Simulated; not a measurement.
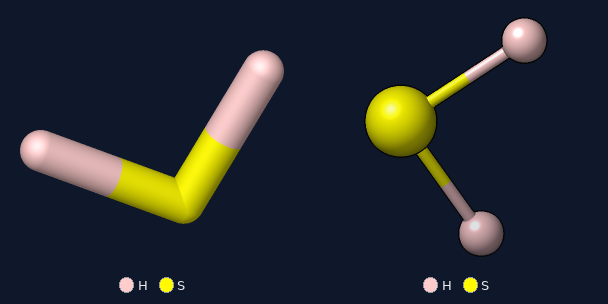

Two views of one molecule.

The computed structure is the end point of a PBE0-D4/def2-TZVP optimisation.

Description:

Formula H2S. This geometry has C2v symmetry. Coordination: 1 S bent.

More results for the same structure follow; atom numbers are the same in all pictures, views and colours differ.

### Electronic properties

Method: RKS PBE0-D4/def2-TZVPP.

Predict the main results.

- HOMO energy (Kohn–Sham orbital): −7.49 eV
- LUMO energy (Kohn–Sham orbital): 0.60 eV
- HOMO–LUMO gap: 8.09 eV

### Dipole moment

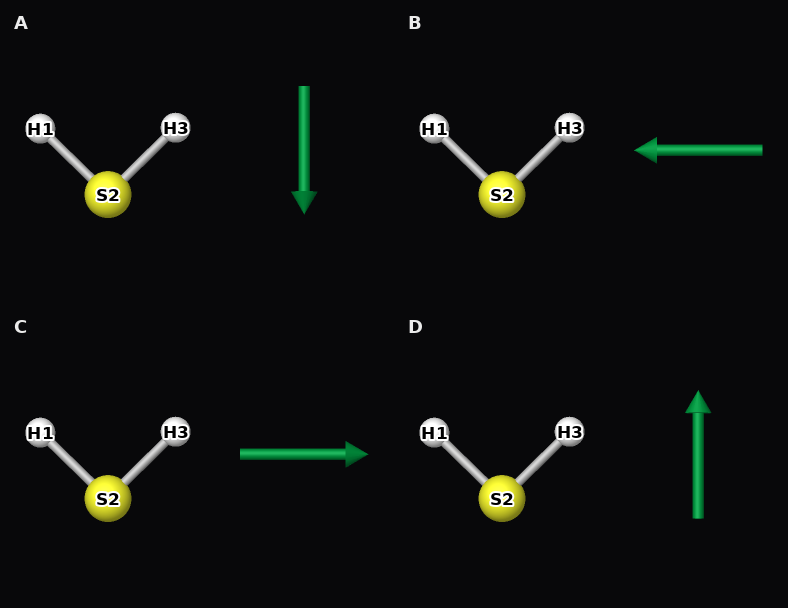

The same molecule four times, each with an arrow. Properties computed with RKS PBE0-D4/def2-TZVP.

**Which arrow points along the dipole moment, from the negative to the positive end?**

D. The dipole moment is 1.16 D; it points from the side of S2 to the side of H1, H3 (the outermost atoms at the two ends).

### Charges

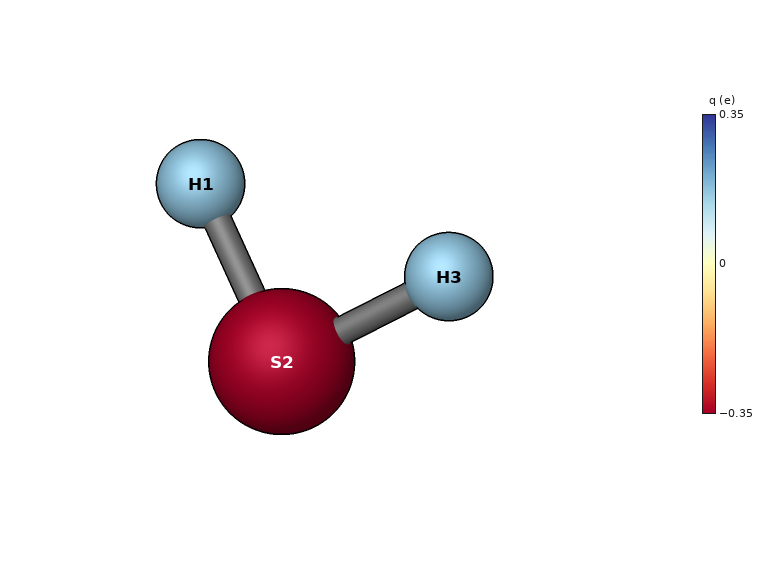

Atoms are coloured by their Mulliken charges. Level of theory: RKS PBE0-D4/def2-TZVP.

Give the Mulliken charges atom by atom.

```json
{"atom": "H1", "value (e)": "0.17"}
{"atom": "S2", "value (e)": "−0.35"}
{"atom": "H3", "value (e)": "0.17"}
```

Mulliken values depend strongly on the basis set and can even reverse the polarity of a bond.

Wall-clock times with 3 atoms in the input: PBE0-D4/def2-TZVPP, 0.25 s; PBE0-D4/def2-TZVP relaxation, 0.7 s; PBE0-D4/def2-TZVP vibrational analysis, 1.4 s. They ran on 4 threads (processor not recorded). Each time covers all that its run computed. The program was a development build.
